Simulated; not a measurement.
System: Y$_{2}$CoSi$_{2}$Se$_{2}$ (defect cell), 7 atoms in the cell.

```cif
data_structure
_symmetry_space_group_name_H-M 'P 1'
_symmetry_Int_Tables_number 1
_cell_length_a 4.8143
_cell_length_b 4.7604
_cell_length_c 8.2644
_cell_angle_alpha 89.722
_cell_angle_beta 90.466
_cell_angle_gamma 120.555
_cell_volume 163.10
loop_
_atom_site_label
_atom_site_type_symbol
_atom_site_fract_x
_atom_site_fract_y
_atom_site_fract_z
_atom_site_occupancy
Si1 Si 0.30704 0.68114 0.74731 1
Si2 Si 0.67082 0.34766 0.26235 1
Se1 Se 0.99382 0.00002 0.00780 1
Se2 Se 0.05261 0.06934 0.48525 1
Y1 Y 0.33606 0.65240 0.25193 1
Y2 Y 0.66540 0.34927 0.73903 1
Co1 Co 0.46602 0.16579 0.04984 1
```

Method: DFT with a composed functional (PBE-form (κ = 0.678, μ = 0.255) exchange, PBE-form (β = 0.0427) correlation), PAW plane waves, no spin polarisation, 4×5×2 k mesh, Fermi-Dirac smearing of 0.1 eV.

Predict the main features of the density of states.

It is a metal. The density of states at the Fermi level is about 5.3 per eV and cell (mean within 0.25 eV), or 0.76 per atom. By projected weight, the states within 0.3 eV of the Fermi level are Si 3p (40 %), Y 4d (25 %), Se 4p (15 %) and Co 3d (15 %). Over the range shown, the centre of the Co 3d weight lies 1.6 eV below the Fermi level, and about 80 % of the shell is filled.

The run has no spin polarisation, so a magnetic state may lie lower. The atoms aren't at rest in this cell (largest force 3.5 eV/Å), so the relaxed material can differ.

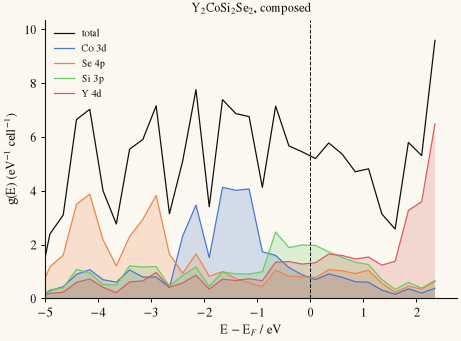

Density of states. Energies are counted from the Fermi level. The partial curves are projected on Löwdin-orthogonalised atomic shells.

The run behind this (7 atoms in its input) needed 99 s of wall time on one thread (processor not recorded). The program was a development build.
